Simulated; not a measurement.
# GePt (model cell, started as wurtzite): phonons and vibrational spectra

Wanted: phonon frequencies of GePt (model cell, started as wurtzite) and what follows from them.

Method: DFT PBE, scalar-relativistic, plane waves, PAW.

The structure was built from a prototype and need not be the compound's stable phase.

### Step 1. The structure

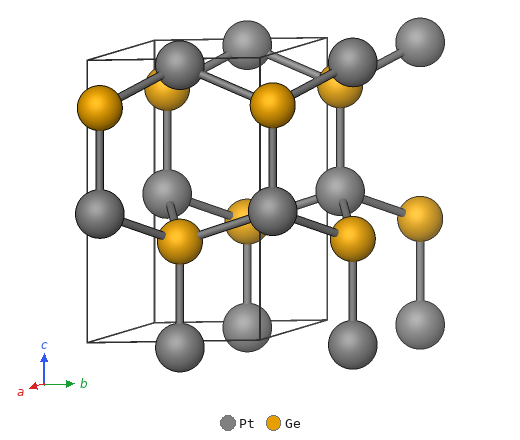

The cell as given, slightly off an axis (platinum grey, germanium orange). 2×2×1 cells are drawn. Some periodic images of atoms are drawn too.

Structure file:

```cif
data_structure
_symmetry_space_group_name_H-M 'P 1'
_symmetry_Int_Tables_number 1
_cell_length_a 4.0294
_cell_length_b 4.0294
_cell_length_c 6.5800
_cell_angle_alpha 90.000
_cell_angle_beta 90.000
_cell_angle_gamma 120.000
_cell_volume 92.52
loop_
_atom_site_label
_atom_site_type_symbol
_atom_site_fract_x
_atom_site_fract_y
_atom_site_fract_z
_atom_site_occupancy
Pt1 Pt 0.33333 0.66667 0.00000 1
Pt2 Pt 0.66667 0.33333 0.50000 1
Ge3 Ge 0.33333 0.66667 0.37500 1
Ge4 Ge 0.66667 0.33333 0.87500 1
```

### Step 2. Relaxation

Harmonic phonons are second derivatives at a point where the forces vanish, and they are wanted at zero stress, so atoms and cell are relaxed first.

File input.yaml:

```yaml
crystal:
  lattice:
    - [4.02941, 0.0, 0.0]
    - [-2.01471, 3.48957, 0.0]
    - [0.0, 0.0, 6.58003]
  atoms:
    - { symbol: Pt, position: [0.333333, 0.666667, 0.0] }
    - { symbol: Pt, position: [0.666667, 0.333333, 0.5] }
    - { symbol: Ge, position: [0.333333, 0.666667, 0.375] }
    - { symbol: Ge, position: [0.666667, 0.333333, 0.875] }
kpoints:
  mp_grid: { grid: [12, 12, 6] }
hamiltonian:
  xc: pbe
scf:
  occupations: { method: gaussian, width: 0.1 }
output:
  forces: true
  stress: true
  eigenvalues: true
relax:
  adjacent_minimum: "off"
  f_tol: 0.005
  max_steps: 80
  cell: { stress_tol: 0.05 }
```

Launch:

```sh
$ dft run input.yaml --threads 4 --pin off --max-ram 7168MiB --backend cpu --events-out ev --progress --plain --runs-dir out
```

Numbers of over 12 decimals in the logs are rounded to 6 here.

The program printed:

```text
Warning: the atoms were moved onto the symmetric positions of the space group found under crystal.symmetry.tolerance 1.0e-5 (fractional; no operation is sought that the atoms, as they stand in a round, miss by more than twice it, and no atom is moved by as much as it), and the run uses the moved positions. Before a round's move an operation carried an atom to 4.03e-6 Å from where it should land, the largest such dist [...]
Engine: dft, aarch64-unknown-linux-gnu
Pseudopotentials: kind: paw
Pseudopotential: Pt, paw, valence charge 18, recommended cutoff 420 eV (normal), Pt.paw
Pseudopotential: Ge, paw, valence charge 14, recommended cutoff 420 eV (normal), Ge.paw
Functional definition: PBE
  parameter kappa = 0.804
  parameter beta = 0.066725
  exchange = pbe_x(kappa = kappa, mu = beta*pi^2/3)
  correlation = pbe_c(beta = beta)
Crystal: 4 atoms, lattice volume = 92.521 Å³
Basis set: ecut = 420 eV, 1797 PW (Γ), exchange–correlation on 54×54×90 points (8 copies of the dense FFT grid, shifted against one another)
Bands: 39, of which v1, the nominal top of the filled ones, is band 32 counted from 1 (31 counted from 0)
Symmetry: 12 space group operations
Space group: P63mc (ITA 186), of the structure as read, at distance tolerance 4.5e-5 Å
k-points: 76 of 864 (time reversal used)
Non-local potential: Pt, projectors of the file, l = 0: 3, l = 1: 2, l = 2: 2, l = 3: 1
Non-local potential: Ge, projectors of the file, l = 0: 2, l = 1: 2, l = 2: 3, l = 3: 1
PAW form: soft (Blöchl's): semilocal exchange-correlation on the pseudo side does not see the compensation charge
PAW one-centre angular grid: Pt, 590 points (default); XC on 64 Gauss nodes
PAW one-centre angular grid: Ge, 590 points (default); XC on 64 Gauss nodes
Initial density: superposition of atomic densities (neutral atoms: chi_scale 0, normalization atom), corrected by the library's trained network
Initial wavefunctions: pseudopotential atomic-orbital guess
Functional: x = pbe(κ = 0.804, μ = 0.219515), c = pbe(β = 0.066725)
SCF iter   1: F=—  HF=-33636.745825 eV  |F-HF|=—  |Δ(HF+E_count)|=         —  Δρ=2.15e-3  dr2=1.30e-3  ethr=1.77e-3  ⟨swp⟩=6.0  Hψ=10620  notcnv=0
preconditioner: auto → LDOS  [metal: Δε(μ)=0.016 eV  Ē_g=16.521 eV  σ=0.100 eV  W_gap=0.09  n_scr=22 (ndim 8)  ℏωp=26.7 eV  f_vac=0.061  D(μ)=1.36/eV (n_scr^D=2)  β→1.0]
SCF iter   2: F=—  HF=-33636.748826 eV  |F-HF|=—  |Δ(HF+E_count)|=   3.00e-3  Δρ=5.30e-4  dr2=2.02e-4  ethr=2.03e-6  ⟨swp⟩=2.9  Hψ=6638  notcnv=0
SCF iter   3: F=—  HF=-33636.748802 eV  |F-HF|=—  |Δ(HF+E_count)|=   2.43e-5  Δρ=2.07e-4  dr2=5.77e-5  ethr=3.15e-7  ⟨swp⟩=2.0  Hψ=5072  notcnv=0
SCF iter   4: F=—  HF=-33636.748731 eV  |F-HF|=—  |Δ(HF+E_count)|=   7.07e-5  Δρ=5.45e-5  dr2=1.48e-6  ethr=9.01e-8  ⟨swp⟩=2.0  Hψ=4577  notcnv=0
iter 5 did not close the SCF: its close was put off for the readings that it lacked (scf_convergence_deferred on its scf_iter line)
SCF iter   5: F=-33636.748731 eV  HF=-33636.748731 eV  |F-HF|=1.19e-8  |Δ(HF+E_count)|=   2.39e-7  Δρ=1.23e-5  dr2=7.46e-8  ethr=2.31e-9  ⟨swp⟩=2.4  Hψ=4723  notcnv=0
SCF iter   6: F=-33636.748731 eV  HF=-33636.748731 eV  |F-HF|=2.31e-9  |Δ(HF+E_count)|=   2.29e-8  Δρ=3.29e-6  dr2=7.81e-9  ethr=1.17e-10  ⟨swp⟩=5.8  Hψ=11542  notcnv=0
SCF 1 converged in 6 iterations: F = -33636.748731 eV  dr2 = 7.81e-9
  greatest PAW one-centre occupation: 1.000 electrons in one spin orbital (limit 2), on the Pt atom at site 0 (counted from 0), in its partial waves of l = 0
relax step   1: F+E_penalty+E_count = -33636.74873080 eV  Δ(F+E_penalty+E_count) = +0.000e0 eV  max|allowed force component| = 4.404e-2 eV/Å  Δτ_max = 0.0000 Å  P = -3.010 GPa  Ω = 92.521 Å³  (6 SCF iters, dr2 threshold 1.00e-7 eV, accepted)
Crystal: 4 atoms, lattice volume = 88.890 Å³
Basis set: ecut = 420 eV, 1761 PW (Γ), exchange–correlation on 54×54×90 points (8 copies of the dense FFT grid, shifted against one another)
Initial density: handed on by an earlier stage of this run
Initial wavefunctions: those handed on with the density
iter 1 solved again at ethr=3.39e-5 eV; its pass at ethr=3.10e-3 eV (dr2=2.17e-2 eV) is discarded
SCF iter   1: F=—  HF=-33636.788648 eV  |F-HF|=—  |Δ(HF+E_count)|=         —  Δρ=4.16e-3  dr2=2.29e-2  ethr=3.39e-5  ⟨swp⟩=1.0  Hψ=13089  notcnv=0
preconditioner: auto → LDOS  [metal: Δε(μ)=0.026 eV  Ē_g=16.737 eV  σ=0.100 eV  W_gap=0.15  n_scr=22 (ndim 8)  ℏωp=27.3 eV  f_vac=0.046  D(μ)=1.26/eV (n_scr^D=2)  β→1.0]
SCF iter   2: F=—  HF=-33636.788508 eV  |F-HF|=—  |Δ(HF+E_count)|=   1.40e-4  Δρ=4.00e-3  dr2=2.01e-2  ethr=3.39e-5  ⟨swp⟩=3.0  Hψ=5428  notcnv=0
SCF iter   3: F=—  HF=-33636.783917 eV  |F-HF|=—  |Δ(HF+E_count)|=   4.59e-3  Δρ=3.71e-4  dr2=1.42e-4  ethr=3.14e-5  ⟨swp⟩=2.0  Hψ=3864  notcnv=0
SCF iter   4: F=—  HF=-33636.783842 eV  |F-HF|=—  |Δ(HF+E_count)|=   7.45e-5  Δρ=6.52e-5  dr2=2.78e-6  ethr=2.22e-7  ⟨swp⟩=2.0  Hψ=4960  notcnv=0
SCF iter   5: F=—  HF=-33636.783842 eV  |F-HF|=—  |Δ(HF+E_count)|=   4.86e-7  Δρ=2.41e-5  dr2=4.05e-7  ethr=6.25e-10  ⟨swp⟩=6.5  Hψ=12713  notcnv=0
SCF iter   6: F=-33636.783842 eV  HF=-33636.783842 eV  |F-HF|=2.05e-9  |Δ(HF+E_count)|=   9.25e-8  Δρ=7.07e-6  dr2=4.39e-8  ethr=6.25e-10  ⟨swp⟩=4.7  Hψ=9958  notcnv=0
SCF 2 converged in 6 iterations: F = -33636.783842 eV  dr2 = 4.39e-8
  greatest PAW one-centre occupation: 1.000 electrons in one spin orbital (limit 2), on the Pt atom at site 1 (counted from 0), in its partial waves of l = 0
relax step   2: F+E_penalty+E_count = -33636.78384183 eV  Δ(F+E_penalty+E_count) = -3.511e-2 eV  max|allowed force component| = 1.343e-2 eV/Å  Δτ_max = 0.0065 Å  P = +0.616 GPa  Ω = 88.890 Å³  energy of the carried Pulay correction = +9.894e-4 eV  (6 SCF iters, dr2 threshold 4.00e-7 eV, accepted)
Crystal: 4 atoms, lattice volume = 89.320 Å³
Basis set: ecut = 420 eV, 1763 PW (Γ), exchange–correlation on 54×54×90 points (8 copies of the dense FFT grid, shifted against one another)
iter 1 solved again at ethr=1.71e-6 eV; its pass at ethr=3.10e-3 eV (dr2=1.10e-3 eV) is discarded
SCF iter   1: F=—  HF=-33636.787896 eV  |F-HF|=—  |Δ(HF+E_count)|=         —  Δρ=1.30e-3  dr2=1.21e-3  ethr=1.71e-6  ⟨swp⟩=2.3  Hψ=14816  notcnv=0
preconditioner: auto → LDOS  [metal: Δε(μ)=0.034 eV  Ē_g=16.690 eV  σ=0.100 eV  W_gap=0.19  n_scr=22 (ndim 8)  ℏωp=27.2 eV  f_vac=0.047  D(μ)=1.36/eV (n_scr^D=2)  β→1.0]
SCF iter   2: F=—  HF=-33636.787880 eV  |F-HF|=—  |Δ(HF+E_count)|=   1.61e-5  Δρ=8.14e-4  dr2=9.65e-4  ethr=1.71e-6  ⟨swp⟩=2.0  Hψ=5140  notcnv=0
SCF iter   3: F=—  HF=-33636.787569 eV  |F-HF|=—  |Δ(HF+E_count)|=   3.10e-4  Δρ=1.14e-4  dr2=1.17e-5  ethr=1.51e-6  ⟨swp⟩=2.0  Hψ=4187  notcnv=0
SCF iter   4: F=—  HF=-33636.787523 eV  |F-HF|=—  |Δ(HF+E_count)|=   4.61e-5  Δρ=1.99e-5  dr2=2.54e-7  ethr=6.25e-10  ⟨swp⟩=3.9  Hψ=13468  notcnv=0
SCF iter   5: F=-33636.787523 eV  HF=-33636.787523 eV  |F-HF|=6.80e-8  |Δ(HF+E_count)|=   6.08e-8  Δρ=8.20e-6  dr2=6.31e-8  ethr=3.98e-10  ⟨swp⟩=2.0  Hψ=10478  notcnv=0
SCF 3 converged in 5 iterations: F = -33636.787523 eV  dr2 = 6.31e-8
relax step   3: F+E_penalty+E_count = -33636.78752304 eV  Δ(F+E_penalty+E_count) = -3.681e-3 eV  max|allowed force component| = 2.369e-3 eV/Å  Δτ_max = 0.0078 Å  P = +0.070 GPa  Ω = 89.320 Å³  energy of the carried Pulay correction = +8.702e-4 eV  (5 SCF iters, dr2 threshold 4.00e-7 eV, accepted)
[...]
relax step   4: F+E_penalty+E_count = -33636.78891569 eV  Δ(F+E_penalty+E_count) = -1.393e-3 eV  max|allowed force component| = 1.037e-2 eV/Å  Δτ_max = 0.0104 Å  P = -0.031 GPa  Ω = 89.314 Å³  energy of the carried Pulay correction = +8.719e-4 eV  (5 SCF iters, dr2 threshold 3.85e-7 eV, accepted)
[...]
relax step   5: F+E_penalty+E_count = -33636.78893754 eV  Δ(F+E_penalty+E_count) = -2.185e-5 eV  max|allowed force component| = 1.616e-3 eV/Å  Δτ_max = 0.0003 Å  P = +0.000 GPa  Ω = 89.286 Å³  energy of the carried Pulay correction = +8.795e-4 eV  (4 SCF iters, dr2 threshold 8.76e-9 eV, accepted)
Initial wavefunctions: pseudopotential atomic-orbital guess (no wavefunctions were taken with the density)
iter 1 solved again at ethr=3.67e-7 eV; its pass at ethr=3.10e-3 eV (dr2=2.35e-4 eV) is discarded
SCF iter   1: F=—  HF=-33636.786704 eV  |F-HF|=—  |Δ(HF+E_count)|=         —  Δρ=3.34e-4  dr2=3.21e-6  ethr=3.67e-7  ⟨swp⟩=3.0  Hψ=17258  notcnv=0
SCF iter   2: F=—  HF=-33636.788005 eV  |F-HF|=—  |Δ(HF+E_count)|=   1.30e-3  Δρ=2.98e-5  dr2=6.21e-7  ethr=5.01e-9  ⟨swp⟩=2.0  Hψ=5398  notcnv=0
SCF iter   3: F=—  HF=-33636.788004 eV  |F-HF|=—  |Δ(HF+E_count)|=   9.40e-7  Δρ=1.43e-5  dr2=9.38e-8  ethr=9.71e-10  ⟨swp⟩=2.0  Hψ=5240  notcnv=0
SCF iter   4: F=—  HF=-33636.788005 eV  |F-HF|=—  |Δ(HF+E_count)|=   5.54e-7  Δρ=4.06e-6  dr2=1.06e-8  ethr=1.46e-10  ⟨swp⟩=2.1  Hψ=4762  notcnv=0
SCF iter   5: F=—  HF=-33636.788005 eV  |F-HF|=—  |Δ(HF+E_count)|=   3.88e-8  Δρ=1.00e-6  dr2=9.83e-10  ethr=1.66e-11  ⟨swp⟩=2.0  Hψ=5226  notcnv=0
SCF iter   6: F=-33636.788005 eV  HF=-33636.788005 eV  |F-HF|=2.91e-11  |Δ(HF+E_count)|=   1.24e-9  Δρ=1.71e-7  dr2=2.72e-11  ethr=1.00e-12  ⟨swp⟩=3.0  Hψ=12736  notcnv=0
SCF 6 converged in 6 iterations: F = -33636.788005 eV  dr2 = 2.72e-11
relax step   6: F+E_penalty+E_count = -33636.78800465 eV  Δ(F+E_penalty+E_count) = +9.329e-4 eV  max|allowed force component| = 1.780e-3 eV/Å  Δτ_max = 0.0000 Å  P = +0.005 GPa  Ω = 89.286 Å³  stress off target by 8.79e-3 GPa  SCF on the basis re-selected at this cell (its energy is not comparable with the rows above)  (6 SCF iters)
basis re-selected at this cell: Δ(F+E_penalty+E_count) = +9.329e-4 eV, ΔP = +0.004 GPa vs the last step (what re-selecting the basis moved, of the pressure what is left beyond the Pulay correction that the steps carried, after the strain that the cell walked since its last selection, with what the two solves' SCF thresholds leave and, on support functions, any second-order correction that the steps lacked; it is no m [...]
SCF converged after 6 iterations
Free energy (F): -33636.788005 eV
Harris-Foulkes:  -33636.788005 eV  (|F-HF|=2.91e-11)
Internal energy: -33636.780541 eV  (E = F + TS)
E sigma→0 (E₀):  -33636.784273 eV
Entropy (-TS):   -0.007464 eV (-1.866 meV/atom)
Fermi energy:    11.305685 eV
--- Per-component energies (eV) ---
  E_band       = -907.726467
  E_kinetic    = 1499.004745
  E_local      = -9545.611964  (includes V_loc(G=0)·N_el)
  E_nonlocal   = 1236.382325
  E_hartree    = 3920.137167
  E_xc         = -673.761844
  E_vxc        = -733.323971  (∫ρ·V_xc dr)
  E_paw        = -22948.322181  (= ΣΔE_a)
  E_vpaw       = -1204.453123  (= ΣTr[D̂ρ^β])
  E_aug_tail   = 0.001068  (compensation charges beyond the density's cutoff)
  E_ewald      = -7124.609857
  E_smearing   = -0.007464  (= −TS)
  E_closure    = 0.000000  (closes the sum)
  Σ components = -33636.788005   (vs F -33636.788005, Δ=0.00e0)
--- Forces (eV/Å), atoms counted from 1 ---
  atom   1  Pt     0.00000000    -0.00000000     0.00177946
  atom   2  Pt    -0.00000000     0.00000000     0.00177946
  atom   3  Ge    -0.00000000    -0.00000000    -0.00177957
  atom   4  Ge     0.00000000     0.00000000    -0.00177957
  max |Σ_I F_I| component: 2.21e-7 eV/Å
--- Stress (GPa, compression-positive) ---
        0.008792       0.000000       0.000000
       -0.000000       0.008792       0.000000
        0.000000       0.000000      -0.003397
  P = ⅓ Tr σ = 0.0047 GPa (0.047 kbar)
--- Band table (eV; the first three rows and the last of 76) ---
  k-point 0: bands = [... 28 lower, 8.6000, 8.6000, 8.8910, 14.6483, 14.6483, 15.6558, 16.4827, 16.8350, ... 3 higher]
  k-point 1: bands = [... 28 lower, 8.5852, 8.5852, 9.3588, 14.7555, 14.7555, 14.8367, 16.7821, 16.7821, ... 3 higher]
  k-point 2: bands = [... 28 lower, 8.5359, 8.5359, 10.4691, 13.4299, 15.0710, 15.0710, 16.1849, 16.1849, ... 3 higher]
  k-point 75: bands = [... 28 lower, 8.8406, 8.8406, 9.8248, 9.8248, 10.9489, 10.9489, 13.2794, 13.2794, ... 3 higher]
--- Relaxed structure (5 steps of the walk, 5 accepted, 1 SCFs on fresh bases) ---
  F+E_penalty+E_count = -33636.78800465 eV   max|allowed force component| = 1.780e-3 eV/Å   (the final SCF, on the basis selected at the relaxed cell)
  cell:  # Å, volume = 89.2862 Å³
    - [3.929151, 2.814924255400581e-6, 0]
    - [-1.964578, 3.402743, 0]
    - [0.0, 0, 6.678155]
  atoms:
    - { symbol: Pt, position: [0.333333, 0.666667, 0.00369865] }
    - { symbol: Pt, position: [0.666667, 0.333333, 0.503699] }
    - { symbol: Ge, position: [0.333333, 0.666667, 0.371301] }
    - { symbol: Ge, position: [0.666667, 0.333333, 0.871301] }
```

It took 38 s on 4 threads of Arm Neoverse V1, shared host; peak memory 0.54 GiB.

Step by step:

```csv
step,energy less that of the first step (eV),largest force component (eV/Å),pressure (GPa),volume (Å³)
1,0.0000,0.0440,-3.01,92.52
2,-0.0351,0.0134,0.62,88.89
3,-0.0388,0.0024,0.07,89.32
4,-0.0402,0.0104,-0.03,89.31
5,-0.0402,0.0016,0.00,89.29
6*,-0.0393,0.0018,0.00,89.29
```

Relaxation steps marked * repeat the geometry before them on a plane-wave basis chosen anew for their cell, so energy and pressure can jump there.

Forces are held to the 12 operations that the run works with; a distortion that breaks them can't arise in this run.

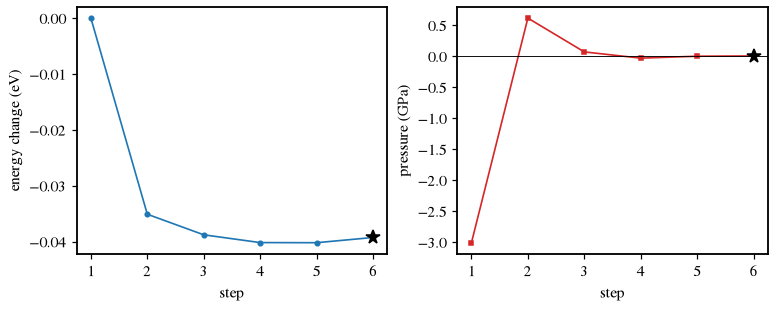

Energy and pressure along the relaxation. Stars mark steps on a basis chosen anew.

```
conventional cell, symmetrised  before  after  change
                         a (Å)   4.029  3.929  -2.5 %
                         b (Å)   4.029  3.929  -2.5 %
                         c (Å)   6.580  6.678  +1.5 %
              volume (Å³/atom)   23.13  22.32  -3.5 %
```

The atoms that moved most (Å, as changes of fractional coordinates times the final cell):

```csv
atom,dx,dy,dz,length
Ge4,0.000,0.000,-0.025,0.025
Pt2,0.000,0.000,0.025,0.025
Pt1,0.000,0.000,0.025,0.025
Ge3,0.000,0.000,-0.025,0.025
```

Final coordinates:

```xyz
4
Lattice="3.9292 0.0000 0.0000 -1.9646 3.4027 0.0000 0.0000 0.0000 6.6782" Properties=species:S:1:pos:R:3 pbc="T T T"
Pt    0.0000    2.2685    0.0247
Pt    1.9646    1.1342    3.3638
Ge    0.0000    2.2685    2.4796
Ge    1.9646    1.1342    5.8187
```

This step gave:

* pressure: 0.004729 GPa
* volume per atom: 22.32 Å³
* gap on the k-mesh: 0 eV

In this step the volume went from 23.13 to 22.32 Å³/atom.

### Step 3. Relaxing to small forces for the phonons

Phonons need a cell at rest on their own settings, so the relaxation is repeated with tight tolerances on forces and stress on the k mesh and occupations of the first response run.

File input.yaml:

```yaml
crystal:
  lattice:
    - [3.9291508943, 2.8149e-06, 0.0]
    - [-1.9645778849, 3.4027430823, 0.0]
    - [0.0, 0.0, 6.6781553948]
  atoms:
    - { symbol: Pt, position: [0.3333333333, 0.6666666667, 0.0036986516] }
    - { symbol: Pt, position: [0.6666666667, 0.3333333333, 0.5036986516] }
    - { symbol: Ge, position: [0.3333333333, 0.6666666667, 0.3713013484] }
    - { symbol: Ge, position: [0.6666666667, 0.3333333333, 0.8713013484] }
kpoints:
  mp_grid: { grid: [12, 12, 6] }
hamiltonian:
  xc: pbe
scf:
  occupations: { method: methfessel_paxton, width: 0.2 }
output:
  forces: true
  stress: true
  eigenvalues: true
relax:
  adjacent_minimum: "off"
  f_tol: 0.001
  max_steps: 60
  cell: { stress_tol: 0.01 }
```

The program printed:

```text
[...]
Crystal: 4 atoms, lattice volume = 89.286 Å³
Basis set: ecut = 420 eV, 1763 PW (Γ), exchange–correlation on 54×54×90 points (8 copies of the dense FFT grid, shifted against one another)
Bands: 39, of which v1, the nominal top of the filled ones, is band 32 counted from 1 (31 counted from 0)
Symmetry: 12 space group operations
[...]
k-points: 76 of 864 (time reversal used)
[...]
--- Relaxed structure (3 steps of the walk, 3 accepted, 1 SCFs on fresh bases) ---
[...]
cell:  # Å, volume = 89.2836 Å³
    - [3.928314, 2.8142860460404055e-6, 0]
    - [-1.964159, 3.402018, 0]
    - [0, 0, 6.680802]
  atoms:
    - { symbol: Pt, position: [0.333333, 0.666667, 0.00379459] }
    - { symbol: Pt, position: [0.666667, 0.333333, 0.503795] }
    - { symbol: Ge, position: [0.333333, 0.666667, 0.371205] }
    - { symbol: Ge, position: [0.666667, 0.333333, 0.871205] }
[key lines of the parts left out:]
SCF converged after 5 iterations
Free energy (F): -33636.784528 eV
Fermi energy:    11.310274 eV
P = ⅓ Tr σ = 0.0007 GPa (0.007 kbar)
```

The job ended after 23 s (4 threads; peak memory 0.52 GiB; 88 s of CPU time).

Little changed from the start: no atom moved by 0.005 Å and no cell edge by 0.1 %.

This step gave:

- pressure: 7.13e-4 GPa

The largest force component left is 0.44 meV/Å and the pressure is 0.001 GPa, within the tolerances set. The cell now holds 22.32 Å³/atom.

[end of part 1 of 2]

[Logs are printed without paths, hosts, clocks, repeated set-up lines and the standing remarks that a program may print on its own settings, such as how far it seeks lower states.]

[Hosts, paths, dates, database ids (printed as entryN), source tags and the programs' standing remarks are cut or masked in the printed files.]
